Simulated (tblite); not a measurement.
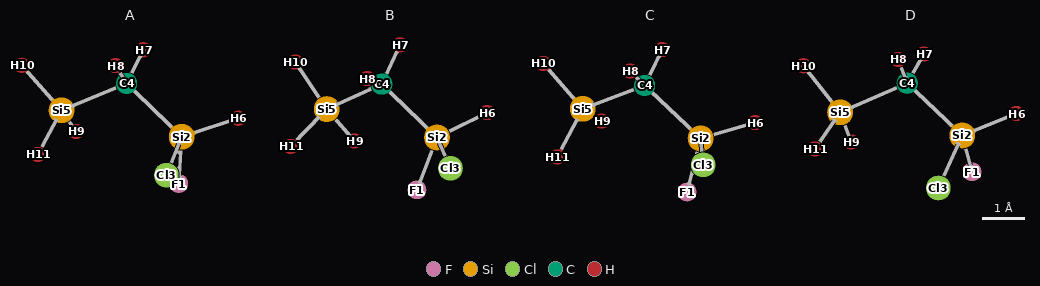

4 geometries from one relaxation of CH₆ClFSi₂, in shuffled order. A ball-and-stick model, seen at a tilt.

Theory: GFN2-xTB geometry optimisation, gas phase in tblite 0.8.0. 

**Order the frames from highest to lowest energy.**

B, C, A, D. They are steps 0, 59, 85, 112, at +9.90 kcal/mol, +0.85 kcal/mol, +0.46 kcal/mol relative to the last. The largest moves after the best rigid fit, 1.00 Å, are those of F1, Cl3 and H6. Largest moves by element: F 1.00 Å, Cl 1.00 Å, H 0.99 Å, C 0.30 Å, Si 0.23 Å. Near-neighbour distances that change, for instance: Si2–Cl3 2.102 → 2.005 Å, C4–Si5 1.848 → 1.913 Å, F1–Si2 1.664 → 1.613 Å, Si2–H6 1.471 → 1.452 Å. Among the angles between lasting bonds that change: Si2–C4–Si5 107.2° → 115.6°, C4–Si2–H6 108.0° → 116.0°, F1–Si2–H6 109.9° → 103.5°. Groups turn about Si2–C4 by about 55°, C4–Si5 by about 25°. After 112 geometry steps the energy has fallen by 9.90 kcal/mol. Cost: 1 s on 1 thread of Arm Neoverse N1, with other jobs on the host.
